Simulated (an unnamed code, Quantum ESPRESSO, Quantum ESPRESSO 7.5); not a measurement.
# Conductance against width: vacuum gaps between two Cu(111) faces

Aim: how the conductance falls as the barrier grows, for vacuum gaps between two Cu(111) faces.

Main program and level: Quantum ESPRESSO 7.5; plane-wave DFT, PBE, GBRV ultrasoft pseudopotentials (cross-check by the unnamed code with PAW datasets).

## Step 1: The structure

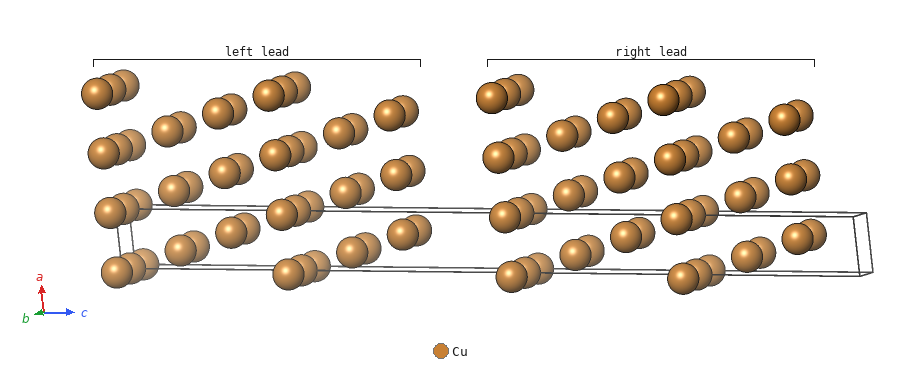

Start, viewed from the side, with the c axis across the page; copper orange. 3×2×1 cells are drawn. Some periodic images of atoms are drawn too.

The cell holds 12 atoms: 12 Cu. Its edges and angles: a = 2.574 Å, b = 2.574 Å, c = 27.117 Å, α = 90.0°, β = 90.0°, γ = 60.0°. It derives from Cu. Regions: left lead, 6 atoms (6 Cu); right lead, 6 atoms (6 Cu). The structure is stacked along c, and the current runs across the ab planes.

## Step 2: Self-consistent run, 4 Å

One periodic cell holds a stretch of lead, the junction and more lead; the atoms stay as built.

j0.scf.in

```
&control
  prefix = 'j0.scf'
  outdir = './out'
  pseudo_dir = './pseudo'
  calculation = 'scf'
  tprnfor = .true.
/
&system
  ibrav = 0
  nat = 12
  ntyp = 1
  ecutwfc = 40
  ecutrho = 200
  occupations = 'smearing'
  smearing = 'mv'
  degauss = 0.01
/
&electrons
  conv_thr = 1e-07
  mixing_beta = 0.25
  electron_maxstep = 120
  mixing_mode = 'local-TF'
/
ATOMIC_SPECIES
  Cu  63.5460  cu_pbe_v1.2.uspp.F.UPF
CELL_PARAMETERS angstrom
  2.57386868351903 0.00000000000000 0.00000000000000
  1.28693434175952 2.22903566593269 0.00000000000000
  0.00000000000000 0.00000000000000 27.11710477835262
ATOMIC_POSITIONS crystal
  Cu  0.000000000000 0.000000000000 0.000000000000
  Cu  0.333333333000 0.333333333000 0.077499238839
  Cu  0.666666667000 0.666666667000 0.154998477679
  Cu  0.000000000000 0.000000000000 0.232497716518
  Cu  0.333333333000 0.333333333000 0.309996955358
  Cu  0.666666667000 0.666666667000 0.387496194197
  Cu  0.000000000000 0.000000000000 0.535004566964
  Cu  0.333333333000 0.333333333000 0.612503805803
  Cu  0.666666667000 0.666666667000 0.690003044642
  Cu  0.000000000000 0.000000000000 0.767502283482
  Cu  0.333333333000 0.333333333000 0.845001522321
  Cu  0.666666667000 0.666666667000 0.922500761161
K_POINTS automatic
  11 11 1 0 0 0
```

On the command line:

```bash
$ OMP_NUM_THREADS=1 mpirun -n 4 pw.x -nk 4 -in j0.scf.in > j0.scf.out
```

The log of the run:

```text
Program PWSCF v.7.5 starts
[citation notice left out]

     Parallel version (MPI & OpenMP), running on       4 processor cores
     Number of MPI processes:                 4
     Threads/MPI process:                     1

     MPI processes distributed on     1 nodes
[...]
Current dimensions of program PWSCF are:
     Max number of different atomic species (ntypx) = 10
     Max number of k-points (npk) =  40000
     Max angular momentum in pseudopotentials (lmaxx) =  4
     Message from routine setup:
     using ibrav=0 with symmetry is DISCOURAGED, use correct ibrav instead

     K-points division:     npool     =       4
     Subspace diagonalization in iterative solution of the eigenvalue problem:
     a serial algorithm will be used

     G-vector sticks info
     --------------------
     sticks:   dense  smooth     PW     G-vecs:    dense   smooth      PW
     Sum         313     253     85                49779    35775    6863

     Using Slab Decomposition

     bravais-lattice index     =            0
     lattice parameter (alat)  =       4.8639  a.u.
     unit-cell volume          =    1049.8889 (a.u.)^3
     number of atoms/cell      =           12
     number of atomic types    =            1
     number of electrons       =       228.00
     number of Kohn-Sham states=          137
     kinetic-energy cutoff     =      40.0000  Ry
     charge density cutoff     =     200.0000  Ry
     scf convergence threshold =      1.0E-07
     mixing beta               =       0.2500
     number of iterations used =            8  local-TF  mixing
     Exchange-correlation= SLA  PW   PBE  PBE
                           (   1   4   3   4   0   0   0)

     celldm(1)=   4.863907  celldm(2)=   0.000000  celldm(3)=   0.000000
     celldm(4)=   0.000000  celldm(5)=   0.000000  celldm(6)=   0.000000

     crystal axes: (cart. coord. in units of alat)
               a(1) = (   1.000000   0.000000   0.000000 )
               a(2) = (   0.500000   0.866025   0.000000 )
               a(3) = (   0.000000   0.000000  10.535543 )

     reciprocal axes: (cart. coord. in units 2 pi/alat)
               b(1) = (  1.000000 -0.577350  0.000000 )
               b(2) = (  0.000000  1.154701  0.000000 )
               b(3) = (  0.000000  0.000000  0.094917 )

     PseudoPot. # 1 for Cu read from file:
     ./pseudo/cu_pbe_v1.2.uspp.F.UPF
     Pseudo is Ultrasoft + core correction, Zval = 19.0
     Generated by new atomic code, or converted to UPF format
     Using radial grid of  867 points,  6 beta functions with:
                l(1) =   0
                l(2) =   0
                l(3) =   1
                l(4) =   1
                l(5) =   2
                l(6) =   2
     Q(r) pseudized with  8 coefficients,  rinner =    1.150   1.150   1.150
                                                       1.150   1.150

     atomic species   valence    mass     pseudopotential
     Cu               19.00    63.54600     Cu( 1.00)

      6 Sym. Ops. (no inversion) found

   Cartesian axes

     site n.     atom                  positions (alat units)
         1        Cu     tau(   1) = (   0.0000000   0.0000000   0.0000000  )
         2        Cu     tau(   2) = (   0.5000000   0.2886751   0.8164966  )
         3        Cu     tau(   3) = (   1.0000000   0.5773503   1.6329932  )
         4        Cu     tau(   4) = (   0.0000000   0.0000000   2.4494897  )
         5        Cu     tau(   5) = (   0.5000000   0.2886751   3.2659863  )
         6        Cu     tau(   6) = (   1.0000000   0.5773503   4.0824829  )
         7        Cu     tau(   7) = (   0.0000000   0.0000000   5.6365637  )
         8        Cu     tau(   8) = (   0.5000000   0.2886751   6.4530603  )
         9        Cu     tau(   9) = (   1.0000000   0.5773503   7.2695569  )
        10        Cu     tau(  10) = (   0.0000000   0.0000000   8.0860535  )
        11        Cu     tau(  11) = (   0.5000000   0.2886751   8.9025501  )
        12        Cu     tau(  12) = (   1.0000000   0.5773503   9.7190466  )

     number of k points=    16  Marzari-Vanderbilt smearing, width (Ry)=  0.0100
                       cart. coord. in units 2pi/alat
        k(    1) = (   0.0000000   0.0000000   0.0000000), wk =   0.0165289
        k(    2) = (   0.0000000   0.1049728   0.0000000), wk =   0.0991736
        k(    3) = (   0.0000000   0.2099456   0.0000000), wk =   0.0991736
        k(    4) = (   0.0000000   0.3149183   0.0000000), wk =   0.0991736
        k(    5) = (   0.0000000   0.4198911   0.0000000), wk =   0.0991736
        k(    6) = (   0.0000000   0.5248639   0.0000000), wk =   0.0991736
        k(    7) = (   0.0909091   0.1574592   0.0000000), wk =   0.0991736
        k(    8) = (   0.0909091   0.2624319   0.0000000), wk =   0.1983471
        k(    9) = (   0.0909091   0.3674047   0.0000000), wk =   0.1983471
        k(   10) = (   0.0909091   0.4723775   0.0000000), wk =   0.1983471
[...]
k(   16) = (   0.2727273  -0.5773503   0.0000000), wk =   0.0991736

     Dense  grid:    49779 G-vectors     FFT dimensions: (  24,  24, 240)

     Smooth grid:    35775 G-vectors     FFT dimensions: (  20,  20, 216)

     Estimated max dynamical RAM per process >     153.02 MB

     Estimated total dynamical RAM >     575.63 MB

     Check: negative core charge=   -0.000001

     Initial potential from superposition of free atoms

     starting charge     216.0000, renormalised to     228.0000
     Starting wfcs are  156 randomized atomic wfcs

     total cpu time spent up to now is        2.1 secs

     per-process dynamical memory:    89.8 Mb

     Self-consistent Calculation

     iteration #  1     ecut=    40.00 Ry     beta= 0.25
     Davidson diagonalization with overlap
     ethr =  1.00E-02,  avg # of iterations =  3.3

     total cpu time spent up to now is        9.9 secs

     total energy              =   -4844.27666548 Ry
     estimated scf accuracy    <      69.99714469 Ry

     iteration #  2     ecut=    40.00 Ry     beta= 0.25
[...]
total energy              =   -4842.36985008 Ry
     estimated scf accuracy    <      14.61182179 Ry

     iteration #  3     ecut=    40.00 Ry     beta= 0.25
[...]
total energy              =   -4845.27697004 Ry
     estimated scf accuracy    <       0.11507186 Ry

     iteration #  4     ecut=    40.00 Ry     beta= 0.25
[...]
total energy              =   -4845.27895386 Ry
[...]
11.4365  11.4459  11.4565  11.4644  11.4717  11.4925  11.5118  11.5178
    11.5375  11.6245  11.6622  11.7131  11.7667  11.7679  11.8456  11.9552
    11.9603  12.0177  12.0266  12.0813  12.0945  12.1401  12.1458  12.1808
    12.1915  12.2250  12.2556  12.3351  12.3398  12.4408  12.5019  12.5426
    12.5737  12.6282  12.7113  12.7138  12.7744  13.2098  13.4459  14.1821
    15.1693  18.5545  19.2230  21.3221  21.7067  24.7407  24.7699  28.2950
    28.5069  31.8500  32.0039  32.0992  32.2681  32.4502  32.6574  33.1252
    33.5934

          k = 0.0000 0.2099 0.0000 (  4465 PWs)   bands (ev):

   -98.2664 -98.2664 -98.2633 -98.2622 -98.2587 -98.2562 -98.2551 -98.2532
   -98.2171 -98.2171 -97.9119 -97.9119 -55.6856 -55.6806 -55.6725 -55.6619
   -55.6538 -55.6495 -55.6448 -55.6415 -55.6371 -55.6352 -55.6301 -55.6300
   -55.6289 -55.6286 -55.6255 -55.6251 -55.6239 -55.6192 -55.6177 -55.6134
   -55.6117 -55.6110 -55.6088 -55.6042 -55.5981 -55.5979 -55.5901 -55.5900
   -55.5759 -55.5759 -55.3122 -55.3122 -55.2958 -55.2958 -55.2630 -55.2630
     6.0512   6.2207   6.4944   6.8835   7.3219   7.8771   8.3855   8.9782
     9.3663   9.6889   9.7932   9.8426  10.6604  10.7300  10.8123  10.8451
    10.8707  10.9239  10.9349  11.0070  11.0347  11.0785  11.0968  11.1764
    11.2319  11.2892  11.3266  11.3852  11.4414  11.4491  11.4587  11.4601
    11.4771  11.5090  11.5406  11.5889  11.5957  11.6199  11.6224  11.6613
    11.6841  11.6843  11.7115  11.7638  11.7668  11.7845  11.8248  11.8811
    11.8932  11.9442  11.9682  12.0205  12.0434  12.1155  12.1656  12.1811
    12.2357  12.2879  12.2904  12.3560  12.3947  12.4492  12.5511  12.6411
    12.7124  12.7145  12.7221  12.9654  13.3422  14.0722  14.4578  15.5815
    16.1252  18.9820  19.6700  21.9166  22.2799  25.3373  25.3885  27.5504
    27.7062  27.9104  28.3295  28.7720  28.9377  29.1848  29.4337  29.9501
    30.8276

          k = 0.0000 0.3149 0.0000 (  4470 PWs)   bands (ev):

   -98.2637 -98.2637 -98.2602 -98.2595 -98.2562 -98.2543 -98.2535 -98.2517
   -98.2148 -98.2148 -97.9096 -97.9096 -55.6803 -55.6776 -55.6749 -55.6719
   -55.6676 -55.6674 -55.6639 -55.6596 -55.6539 -55.6518 -55.6454 -55.6367
   -55.6360 -55.6359 -55.6317 -55.6298 -55.6296 -55.6232 -55.6227 -55.6183
   -55.6163 -55.6149 -55.6132 -55.6120 -55.6112 -55.6076 -55.5962 -55.5961
   -55.5812 -55.5812 -55.3332 -55.3332 -55.3011 -55.3011 -55.2608 -55.2608
     7.2346   7.3843   7.6252   7.9581   8.3269   8.7651   9.1550   9.5529
     9.8470  10.0517  10.2067  10.2292  10.3406  10.3932  10.4696  10.5647
    10.6736  10.7869  10.8473  10.8815  10.9302  10.9974  11.0029  11.0468
    11.1149  11.2488  11.3291  11.3977  11.4314  11.4493  11.4540  11.4937
    11.5029  11.5559  11.5885  11.6189  11.6552  11.6797  11.6929  11.7948
    11.8134  11.8677  11.9252  11.9848  12.0391  12.0438  12.0798  12.0898
    12.1172  12.1272  12.1277  12.1671  12.2273  12.2387  12.2869  12.3378
    12.3761  12.4227  12.4359  12.4669  12.4838  12.5607  12.6027  12.6528
    12.7245  12.7335  13.0598  13.5144  14.0869  15.0485  15.6311  17.2061
    17.3340  19.8364  20.4771  22.6772  23.0828  23.5496  23.9943  24.0818
    24.4536  24.8405  25.4802  25.9759  26.2824  26.6375  26.9411  27.5073
    28.6716

          k = 0.0000 0.4199 0.0000 (  4496 PWs)   bands (ev):

   -98.2612 -98.2611 -98.2572 -98.2568 -98.2539 -98.2526 -98.2521 -98.2506
   -98.2127 -98.2127 -97.9075 -97.9074 -55.6927 -55.6921 -55.6876 -55.6866
   -55.6827 -55.6814 -55.6775 -55.6728 -55.6601 -55.6550 -55.6478 -55.6415
   -55.6414 -55.6406 -55.6372 -55.6350 -55.6349 -55.6292 -55.6281 -55.6248
   -55.6229 -55.6217 -55.6206 -55.6172 -55.6169 -55.6118 -55.5978 -55.5977
   -55.5860 -55.5860 -55.3524 -55.3524 -55.3060 -55.3060 -55.2589 -55.2588
     8.5487   8.6461   8.8002   8.9843   9.1703   9.3530   9.5211   9.6924
     9.8780  10.0572  10.0957  10.1399  10.1989  10.2316  10.2821  10.3509
    10.4800  10.6128  10.7537  10.9136  11.0632  11.1545  11.2125  11.2681
    11.2976  11.3303  11.3498  11.3562  11.3966  11.4161  11.4526  11.5136
    11.5292  11.6106  11.6398  11.7850  11.8397  11.9386  12.0214  12.0890
    12.1571  12.2250  12.2994  12.3306  12.4078  12.4255  12.4376  12.4423
    12.4678  12.4721  12.5034  12.5070  12.5360  12.5447  12.5544  12.5563
    12.5846  12.6549  12.6655  12.7016  12.7033  12.7250  12.7433  12.8004
    12.8016  13.0252  13.6568  14.3649  15.1429  16.1723  16.9898  18.2392
    19.1175  19.6240  19.8988  20.2749  20.8522  21.3422  21.6718  22.2028
    22.4647  22.7872  23.3879  23.9739  24.4193  25.0264  25.2011  25.7648
    26.9490

          k = 0.0000 0.5249 0.0000 (  4492 PWs)   bands (ev):

   -98.2597 -98.2597 -98.2553 -98.2551 -98.2524 -98.2516 -98.2514 -98.2501
   -98.2114 -98.2114 -97.9062 -97.9062 -55.7038 -55.7033 -55.6984 -55.6951
   -55.6937 -55.6911 -55.6880 -55.6856 -55.6558 -55.6555 -55.6450 -55.6447
   -55.6446 -55.6404 -55.6401 -55.6380 -55.6369 -55.6342 -55.6311 -55.6295
   -55.6256 -55.6254 -55.6231 -55.6198 -55.6197 -55.6146 -55.5986 -55.5985
   -55.5889 -55.5889 -55.3637 -55.3637 -55.3090 -55.3089 -55.2577 -55.2577
     9.2281   9.3145   9.4507   9.4782   9.5300   9.5943   9.6151   9.6876
     9.8004   9.9394   9.9611  10.0105  10.0833  10.1295  10.1702  10.2420
    10.3732  10.5257  10.7054  10.9118  11.0825  11.1950  11.2497  11.2698
    11.2917  11.3098  11.3530  11.3563  11.4616  11.5083  11.5459  11.5996
    11.7600  11.8034  11.8638  11.9349  12.0944  12.1125  12.2075  12.2894
    12.4113  12.4428  12.5617  12.5768  12.6268  12.6310  12.6350  12.6350
    12.6429  12.6485  12.6611  12.6806  12.6992  12.7124  12.7354  12.7519
    12.7648  12.7852  12.9820  12.9820  13.1199  13.4647  13.8153  14.0794
    14.2613  14.4623  14.7963  15.3724  15.7757  16.2894  16.4650  16.6321
    18.0988  18.3222  18.5885  19.1740  19.4209  20.0937  20.6718  21.2808
    21.4975  22.0464  22.2092  22.8579  23.5398  24.0652  24.4017  24.8440
    25.8777

[...]
the Fermi energy is    14.2410 ev

!    total energy              =   -4845.32594509 Ry
     estimated scf accuracy    <       0.00000010 Ry
     smearing contrib. (-TS)   =       0.00001263 Ry
     internal energy E=F+TS    =   -4845.32595772 Ry

     The total energy is F=E-TS. E is the sum of the following terms:
     one-electron contribution =   -4691.25438746 Ry
     hartree contribution      =    2468.87028813 Ry
     xc contribution           =    -465.57146750 Ry
     ewald contribution        =   -2157.37039088 Ry

     convergence has been achieved in  13 iterations

     Forces acting on atoms (cartesian axes, Ry/au):

     atom    1 type  1   force =     0.00000000    0.00000000    0.00115942
     atom    2 type  1   force =     0.00000000    0.00000000   -0.00122776
     atom    3 type  1   force =     0.00000000    0.00000000   -0.00002703
     atom    4 type  1   force =     0.00000000    0.00000000    0.00081462
     atom    5 type  1   force =     0.00000000    0.00000000    0.00279709
     atom    6 type  1   force =     0.00000000    0.00000000    0.00128899
     atom    7 type  1   force =     0.00000000    0.00000000   -0.00131378
     atom    8 type  1   force =     0.00000000    0.00000000   -0.00280492
     atom    9 type  1   force =     0.00000000    0.00000000   -0.00082608
     atom   10 type  1   force =     0.00000000    0.00000000    0.00002250
     atom   11 type  1   force =     0.00000000    0.00000000    0.00124438
     atom   12 type  1   force =     0.00000000    0.00000000   -0.00112745

     Total force =     0.005109     Total SCF correction =     0.001756
     SCF correction compared to forces is large: reduce conv_thr to get better values

[...]
=------------------------------------------------------------------------------=
   JOB DONE.
=------------------------------------------------------------------------------=
```

It took 84 s on 4 MPI ranks of Arm Neoverse V2, shared host; peak memory 0.74 GiB.

This step gave:

- free energy: -65924.0179 eV
- Fermi energy: 14.24 eV

The run needed 13 iterations to bring the estimated error under 1e-07 Ry; the largest force on any atom, held or free, is 0.07 eV/Å.

(Continued in part 2 of 4.)

[Logs are printed without paths, hosts, clocks, repeated set-up lines and the standing remarks that a program may print on its own settings, such as how far it seeks lower states.]

[Hosts, paths, dates, database ids (printed as entryN), source tags and the programs' standing remarks are cut or masked in the printed files.]

[Maps of the electrostatic potential energy from the unnamed code leave out the sawtooth potential of an applied field or a dipole correction, so their vacuum need not be flat; planar profiles and work functions include it.]
